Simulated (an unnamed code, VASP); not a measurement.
# Ca2TeS: VASP beside the unnamed code, part 2 of 2

One calculation is typed for both programs; each brings its own data sets. How far apart do they land? The cell is invented: As first built, before any earlier steps moved the atoms (in the runner's words): it takes the CdS structure with some of its atoms replaced by other elements, volume scaled by an estimate. It may not be a known or stable phase. The cell is taken from a series of VASP runs on this material, whose earlier steps may have relaxed, scaled or displaced it; both programs get it as it stands. Valence electrons are named where the data sets of a main pair hold unlike numbers.

VASP 6.6.1 and the unnamed code.

So far: Set-up; VASP: band structure, PBE; the unnamed code: band structure, PBE.

### 4. Comparison

Known differences besides the potentials themselves: the data sets hold 42 valence electrons in the unnamed code (on its default PAW (the set named soft_2) files) and 32 in VASP; the cutoff is 420 eV in the unnamed code and 400 eV in VASP; VASP leaves aspherical gradient terms in its spheres out (LASPH is not set), the unnamed code keeps them. Total energies have different zeros and are not compared.

Both answers:

```
                     quantity  unnamed  VASP  difference
               pressure (GPa)   -0.10  -0.02       -0.08
gap over the path points (eV)   2.370  2.368      +0.003
```

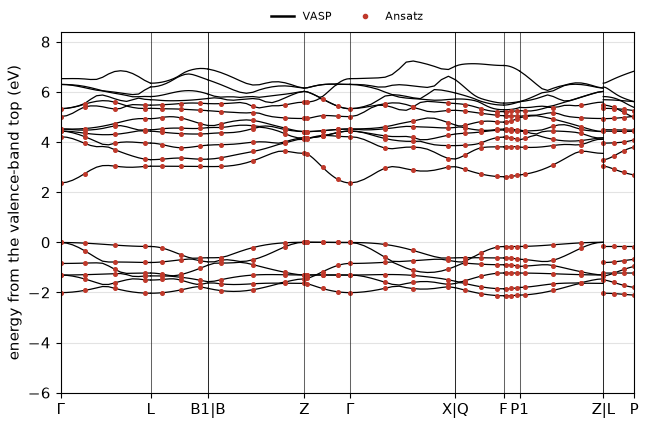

Bands from VASP (lines) and levels from the unnamed code (dots). Dots without a line are higher empty bands that the VASP plot leaves out.

Levels at points of the path, from each program's valence-band top (eV; 4 filled, then empty):

```csv
k (reciprocal lattice),unnamed code,VASP
0.000 0.000 0.000,-1.30 -0.84 -0.01 -0.01 2.37 4.21 4.43,-1.31 -0.84 -0.01 -0.01 2.37 4.21 4.44
0.133 0.000 0.000,-1.29 -0.83 -0.34 -0.03 2.74 3.95 4.22,-1.29 -0.83 -0.34 -0.03 2.73 3.95 4.22
0.300 0.000 0.000,-1.25 -1.07 -0.79 -0.11 3.04 3.70 3.95,-1.25 -1.07 -0.79 -0.11 3.04 3.70 3.95
0.467 0.000 0.000,-1.35 -1.23 -0.81 -0.17 3.03 3.32 3.96,-1.35 -1.23 -0.81 -0.17 3.02 3.32 3.96
0.500 0.037 -0.037,-1.34 -1.27 -0.78 -0.23 3.04 3.32 3.90,-1.34 -1.27 -0.78 -0.23 3.03 3.31 3.90
0.500 0.099 -0.099,-1.40 -1.28 -0.70 -0.50 3.03 3.36 3.77,-1.40 -1.29 -0.70 -0.50 3.03 3.36 3.77
0.500 0.162 -0.162,-1.51 -1.03 -0.74 -0.63 3.03 3.32 3.84,-1.52 -1.03 -0.74 -0.63 3.02 3.31 3.84
0.772 0.500 0.228,-1.50 -0.83 -0.71 -0.61 3.03 3.37 3.89,-1.50 -0.83 -0.71 -0.61 3.02 3.37 3.89
0.667 0.500 0.333,-1.31 -0.89 -0.70 -0.21 3.25 3.62 3.99,-1.31 -0.89 -0.70 -0.21 3.25 3.62 3.99
0.563 0.500 0.437,-1.29 -1.20 -0.18 -0.02 3.64 3.96 4.01,-1.30 -1.20 -0.18 -0.02 3.64 3.96 4.00
```

At this near-relaxed geometry the largest component of a force difference is 6 meV/Å. Among the levels compared at these points, filled levels agree within 2 meV and empty ones within 5 meV.

### 5. VASP: single point, PBE

A single point gives forces, pressure and levels at one fixed geometry, so differences don't come from the geometry; what else differs is listed under the comparison.

File INCAR:

```
SYSTEM = Ca2TeS
PREC = Accurate
ENCUT = 400
EDIFF = 1E-06
NELM = 100
ISMEAR = -5
SIGMA = 0.05
LREAL = .FALSE.
ALGO = Normal
GGA = PE
NBANDS = 30
LORBIT = 11
LWAVE = .FALSE.
LCHARG = .FALSE.
KPAR = 2
NEDOS = 2001
```

File POSCAR:

```
Ca2TeS
1.0
    2.3441484068      1.3533946540      7.8738150273
   -2.3441484068      1.3533946540      7.8738150273
    0.0000000000     -2.7067893079      7.8738150273
Te Ca S
1 2 1
Direct
    0.6217341323      0.6217341323      0.6217341323
    0.4919858784      0.4919858784      0.4919858784
    0.0104183776      0.0104183776      0.0104183776
    0.1258616117      0.1258616117      0.1258616117
```

File KPOINTS:

```
Automatic mesh
0
Gamma
7 7 7
0 0 0
```

The projector-augmented-wave data sets are Te, Ca_sv and S (PBE family, release 64).

The run is started by

```
$ mpirun -np 2 vasp_std
```

Numbers of over 12 decimals in the logs are rounded to 6 here.

The program printed:

```text
[... set-up lines as in an earlier step ...]
 entering main loop
       N       E                     dE             d eps       ncg     rms          rms(c)
DAV:   1     0.218799903689E+03    0.21880E+03   -0.11764E+04  2656   0.760E+02
DAV:   2    -0.216802841020E+01   -0.22097E+03   -0.20976E+03  3020   0.237E+02
DAV:   3    -0.175547781231E+02   -0.15387E+02   -0.15242E+02  4256   0.522E+01
DAV:   4    -0.184738571048E+02   -0.91908E+00   -0.91216E+00  4024   0.107E+01
[...]
DAV:  12    -0.175620238411E+02   -0.12093E-03   -0.20152E-04  3324   0.506E-02    0.172E-02
DAV:  13    -0.175620463153E+02   -0.22474E-04   -0.39421E-05  3730   0.245E-02    0.985E-03
DAV:  14    -0.175620465818E+02   -0.26657E-06   -0.45388E-06  3196   0.800E-03
   1 F= -.17562047E+02 E0= -.17562047E+02  d E =0.000000E+00
```

OUTCAR, selected parts (step 5):

```text
  Total       -0.0345300     -0.0345300      0.0133347      0.0000000      0.0000000      0.0000000
  in kB       -0.3691144     -0.3691144      0.1425432      0.0000000      0.0000000      0.0000000
  external PRESSURE =      -0.1985619 kB  Pullay stress =       0.0000000 kB

 POSITION                                       TOTAL-FORCE (eV/Angst)
 -----------------------------------------------------------------------------------
      0.00000      0.00000     14.68626         0.000000     -0.000000     -0.006028
      0.00000      0.00000     11.62142         0.000000      0.000000      0.000076
      0.00000      0.00000      0.24610         0.000000     -0.000000     -0.002764
      0.00000      0.00000      2.97303         0.000000      0.000000      0.008717
 -----------------------------------------------------------------------------------
    total drift:                               -0.000000      0.000000     -0.000748

  FREE ENERGIE OF THE ION-ELECTRON SYSTEM (eV)
  ---------------------------------------------------
  free  energy   TOTEN  =       -17.5620465818 eV

  energy  without entropy=      -17.5620465818  energy(sigma->0) =      -17.56204658

[... 1 part as in an earlier step ...]

[... 2 further parts left out ...]
[key lines of the parts left out:]
E-fermi :   1.0671
```

The gap is read on the k-mesh alone, so it is an upper bound where the band edges lie off the mesh.

### 6. The unnamed code: single point, PBE

The same cell, functional, mesh and smearing now go to the unnamed code, which takes its cutoff from its data sets.

The cell is taken from a series of VASP runs on this material, whose earlier steps may have relaxed, scaled or displaced it; both programs get it as it stands.

File input.yaml:

```yaml
crystal:
  lattice:
    - [2.3441484068, 1.353394654, 7.8738150273]
    - [-2.3441484068, 1.353394654, 7.8738150273]
    - [0.0, -2.7067893079, 7.8738150273]
  atoms:
    - { symbol: Te, position: [0.6217341323, 0.6217341323, 0.6217341323] }
    - { symbol: Ca, position: [0.4919858784, 0.4919858784, 0.4919858784] }
    - { symbol: Ca, position: [0.0104183776, 0.0104183776, 0.0104183776] }
    - { symbol: S, position: [0.1258616117, 0.1258616117, 0.1258616117] }
hamiltonian:
  xc: pbe
  pseudopotentials: { kind: paw }
kpoints:
  mp_grid: { grid: [7, 7, 7] }
scf:
  occupations: { method: tetrahedron }
output:
  forces: true
  stress: true
```

The run is started by

```
$ dft run input.yaml --threads 2 --pin off --max-ram 4608MiB --backend cpu --events-out ev --progress --plain --runs-dir out
```

The program printed:

```text
Warning: output.forces, output.stress, relax.cell or npt_langevin: where a Kohn–Sham band that disperses or a degenerate level is filled in part under the method tetrahedron, the forces or the stress that this run publishes need not agree with its energy (scf.occupations.method in the input reference, under Limitations); prefer a smearing scheme for the forces or the stress
[...]
k-point 0: bands = [... 17 lower, 2.2248, 2.6858, 3.5206, 3.5206, 5.9002, 7.7410, 7.9648, 7.9648, ... 1 higher]
  k-point 1: bands = [... 17 lower, 2.2398, 2.7014, 3.1545, 3.4913, 6.3094, 7.4524, 7.7203, 7.8719, ... 1 higher]
  k-point 2: bands = [... 17 lower, 2.2726, 2.5135, 2.7415, 3.4241, 6.5836, 7.2707, 7.4542, 7.8252, ... 1 higher]
  k-point 43: bands = [... 17 lower, 2.2420, 2.3827, 3.2357, 3.4988, 7.1244, 7.4233, 7.5757, 7.8882, ... 1 higher]
[key lines of the parts left out:]
SCF converged after 7 iterations
Free energy (F): -11522.215352 eV
Fermi energy:    3.528968 eV
P = ⅓ Tr σ = -0.0960 GPa (-0.960 kbar)
```

Run time: 15 s. Hardware: 2 threads of Arm Neoverse N1, shared host; peak memory 0.42 GiB; 30 s of CPU time.

The run ends at a pressure of -0.10 GPa, with forces up to 0.0054 eV/Å.

### 7. Comparison

What differs besides the data sets and the points named for the pairs above, as far as they apply: the data sets hold 42 valence electrons in the unnamed code (on its default PAW (the set named soft_2) files) and 32 in VASP. Total energies have different zeros and are not compared.

The two programs side by side:

```
              quantity  unnamed  VASP  difference
        pressure (GPa)   -0.10  -0.02       -0.08
gap on the k mesh (eV)   2.371  2.368      +0.003
```

At this near-relaxed geometry the largest component of a force difference is 6 meV/Å. A gap on the mesh is an upper bound, since the band edges may lie between its points.

### 8. What the set-up changes

Further runs change the set-up of one program: the unnamed code's method, potentials or start, or VASP's data sets, cutoff or form of LDA. The table gives the unnamed code less VASP for each quantity, since a change that brings one quantity closer may part another.

```
                              run  r.m.s. force difference (meV/Å)  pressure (GPa)  gap on the k mesh (eV)
                         as above                              2.6          -0.076                  0.0029
The unnamed code's all-electron LAPW method                              2.6          -0.079                  0.0025
```

The further unnamed-code run took 84 s on 2 threads of Arm Neoverse N1, shared host.

### 9. VASP: electric field gradients, PBE

Field gradients test the density near the nuclei, where the PAW reconstruction matters most.

File INCAR:

```
SYSTEM = Ca2TeS
PREC = Accurate
ENCUT = 400
EDIFF = 1E-07
NELM = 100
ISMEAR = 0
SIGMA = 0.05
LREAL = .FALSE.
ALGO = Normal
GGA = PE
NBANDS = 22
LORBIT = 11
LWAVE = .FALSE.
LCHARG = .FALSE.
KPAR = 2
LEFG = .TRUE.
LASPH = .TRUE.
```

POSCAR is that of step 5.

File KPOINTS:

```
Automatic mesh
0
Gamma
4 4 4
0 0 0
```

The run is started by

```
$ mpirun -np 2 vasp_std
```

The program printed:

```text
[... set-up lines as in an earlier step ...]
 entering main loop
       N       E                     dE             d eps       ncg     rms          rms(c)
DAV:   1     0.219371413702E+03    0.21937E+03   -0.12535E+04   596   0.104E+03
DAV:   2    -0.760458455092E+00   -0.22013E+03   -0.21095E+03   704   0.297E+02
DAV:   3    -0.176285347898E+02   -0.16868E+02   -0.16756E+02   960   0.662E+01
DAV:   4    -0.184700705515E+02   -0.84154E+00   -0.83997E+00   896   0.135E+01
[...]
DAV:  15    -0.175600919022E+02   -0.94645E-06   -0.29776E-06   668   0.837E-03    0.175E-03
DAV:  16    -0.175600920558E+02   -0.15360E-06   -0.39764E-07   714   0.240E-03    0.186E-03
DAV:  17    -0.175600920590E+02   -0.32146E-08   -0.48728E-08   484   0.112E-03
ion   1
     0.0000000    -0.0000000    -0.0000000    -0.1729172    -0.0000000     0.0000009
     0.0000585    -0.0000000    -0.0000000    -0.1729172    -0.0000000     0.0000009
     0.0000806    -0.0000000    -0.0000000    -0.1729172    -0.0000000     0.0000009
     0.0001110    -0.0000000    -0.0000000    -0.1729172    -0.0000000     0.0000009
[...]
0.0000000     0.0000000    -0.0000000    13.0292919     0.0000000     0.0001857
     0.0000398     0.0000000    -0.0000000    13.0292167     0.0000000     0.0001857
     0.0000548     0.0000000    -0.0000000    13.0291725     0.0000000     0.0001857
     0.0000754     0.0000000    -0.0000000    13.0290999     0.0000000     0.0001857
     0.0001039     0.0000000    -0.0000000    13.0289814     0.0000000     0.0001857

ion   4
     0.0000000    -0.0000000     0.0000000     0.8862765     0.0000000     0.0000029
     0.0000369    -0.0000000     0.0000000     0.8862765     0.0000000     0.0000029
     0.0000508    -0.0000000     0.0000000     0.8862765     0.0000000     0.0000029
     0.0000700    -0.0000000     0.0000000     0.8862765     0.0000000     0.0000029
     0.0000964    -0.0000000     0.0000000     0.8862764     0.0000000     0.0000029

     0.0000000    -0.0000000     0.0000000    13.6623715     0.0000000     0.0000378
     0.0000369    -0.0000000     0.0000000    13.6623325     0.0000000     0.0000378
     0.0000508    -0.0000000     0.0000000    13.6623088     0.0000000     0.0000378
     0.0000700    -0.0000000     0.0000000    13.6622695     0.0000000     0.0000378
     0.0000964    -0.0000000     0.0000000    13.6622045     0.0000000     0.0000378

   1 F= -.17560092E+02 E0= -.17560092E+02  d E =-.824651E-18
```

Hardware: 2 MPI ranks of Intel Xeon Platinum 8488C (Sapphire Rapids), shared host.

From OUTCAR (step 9):

```text
  Total       -0.0232337     -0.0232337      0.0050321      0.0000000      0.0000000     -0.0000000
  in kB       -0.2483603     -0.2483603      0.0537914      0.0000000      0.0000000     -0.0000000
  external PRESSURE =      -0.1476431 kB  Pullay stress =       0.0000000 kB

 POSITION                                       TOTAL-FORCE (eV/Angst)
 -----------------------------------------------------------------------------------
      0.00000      0.00000     14.68626         0.000000     -0.000000     -0.001812
      0.00000      0.00000     11.62142         0.000000     -0.000000     -0.000286
      0.00000      0.00000      0.24610         0.000000     -0.000000     -0.007315
      0.00000      0.00000      2.97303         0.000000      0.000000      0.009412
 -----------------------------------------------------------------------------------
    total drift:                               -0.000000      0.000000     -0.000762

  FREE ENERGIE OF THE ION-ELECTRON SYSTEM (eV)
  ---------------------------------------------------
  free  energy   TOTEN  =       -17.5600920590 eV

  energy  without entropy=      -17.5600920590  energy(sigma->0) =      -17.56009206

[... 1 part as in an earlier step ...]

[... 2 further parts left out ...]
[key lines of the parts left out:]
E-fermi :   1.3601
```

The run ends at a pressure of -0.01 GPa, with forces up to 0.0094 eV/Å.

### 10. The unnamed code: electric field gradients, PBE

The same cell, functional, mesh and smearing now go to the unnamed code, which takes its cutoff from its data sets.

The cell is taken from a series of VASP runs on this material, whose earlier steps may have relaxed, scaled or displaced it; both programs get it as it stands.

Edit input.yaml of step 6 so:

```diff
@@ -14,5 +14,6 @@
 kpoints:
-  mp_grid: { grid: [7, 7, 7] }
+  mp_grid: { grid: [4, 4, 4] }
 scf:
-  occupations: { method: tetrahedron }
+  occupations: { method: gaussian, width: 0.05 }
+  n_extra_bands: 5
 output:
@@ -20 +21,7 @@
   stress: true
+  eigenvalues: true
+  efg: {}
+  write_density: true
+  write_potential: true
+  elf: true
+  volumetric_format: npy
```

The run is started by

```
$ dft run input.yaml --threads 2 --pin off --max-ram 4608MiB --backend cpu --events-out ev --progress --plain --runs-dir out
```

The program printed:

```text
[...]
Te: output.efg is read without spin–orbit coupling, which moves field gradients at and beside such atoms by some per cent and up to a factor of two; PAW files take it under magnetization.noncollinear and magnetization.spin_orbit
[...]
Crystal: 4 atoms, lattice volume = 149.881 Å³
[...]
k-point 0: bands = [... 17 lower, 2.2248, 2.6871, 3.5227, 3.5227, 5.9011, 7.7423, 7.9652, 7.9652, ... 1 higher]
  k-point 1: bands = [... 17 lower, 2.2641, 2.6516, 2.7512, 3.4441, 6.5989, 7.3596, 7.4081, 7.8185, ... 1 higher]
  k-point 2: bands = [... 17 lower, 2.1896, 2.3018, 2.7245, 3.3629, 6.5680, 6.8289, 7.4845, 7.9654, ... 1 higher]
  k-point 12: bands = [... 17 lower, 2.2273, 2.2273, 3.5315, 3.5315, 7.0760, 7.6415, 7.6926, 7.6926, ... 1 higher]
[key lines of the parts left out:]
SCF converged after 7 iterations
Free energy (F): -11522.212510 eV
Fermi energy:    4.716689 eV
P = ⅓ Tr σ = -0.0914 GPa (-0.914 kbar)
```

The job ended after 7.6 s (2 threads; peak memory 0.4 GiB).

The run ends at a pressure of -0.09 GPa, with forces up to 0.010 eV/Å.

### 11. Side by side

What differs besides the data sets and the points named for the pairs above, as far as they apply: the unnamed code adds the response of the frozen cores to the gradients, VASP leaves it out; the data sets hold 42 valence electrons in the unnamed code (on its default PAW (the set named soft_2) files) and 32 in VASP. Total energies have different zeros and are not compared.

Both answers:

```csv
quantity,unnamed code,VASP,difference
pressure (GPa),-0.09,-0.01,-0.08
gap on the k mesh (eV),2.370,2.367,+0.003
Vzz at Te1 (V/Å²),81.2,76.4,+4.8
Vzz at Ca2 (V/Å²),10.1,10.0,+0.1
Vzz at Ca3 (V/Å²),-16.6,-16.7,+0.1
Vzz at S4 (V/Å²),-17.2,-16.9,-0.3
```

At this near-relaxed geometry the largest component of a force difference is 6 meV/Å. A gap on the mesh is an upper bound, since the band edges may lie between its points.

### 12. Results

```
largest difference of a filled level at the path points (band structure, PBE) : 2.2 meV
difference in gap on the k mesh (single point, PBE)                           : 0.0029 eV
difference in Vzz at Te1 (electric field gradients, PBE)                      : 4.8 V/Å²
```

The difference in gap on the k mesh is 0.0029 eV (single point, PBE), within the 0.08 eV picked in this series as the mark of a large difference. The data sets hold unlike numbers of valence electrons (42 in the unnamed code and 32 in VASP), so part of the differences comes from the potentials. For single point, PBE, no further run moves any of the tabulated differences by more than a quarter of its size. Such differences can come from data sets, numerical settings and the points named under the comparisons, not from the functional's error against experiment.

[Lines on the potential files, build, host, timing and source positions are cut from VASP's logs without a mark.]

[Logs are printed without paths, hosts, clocks, repeated set-up lines and the standing remarks that a program may print on its own settings, such as how far it seeks lower states.]

[Hosts, paths, dates, database ids (printed as entryN), source tags and the programs' standing remarks are cut or masked in the printed files.]
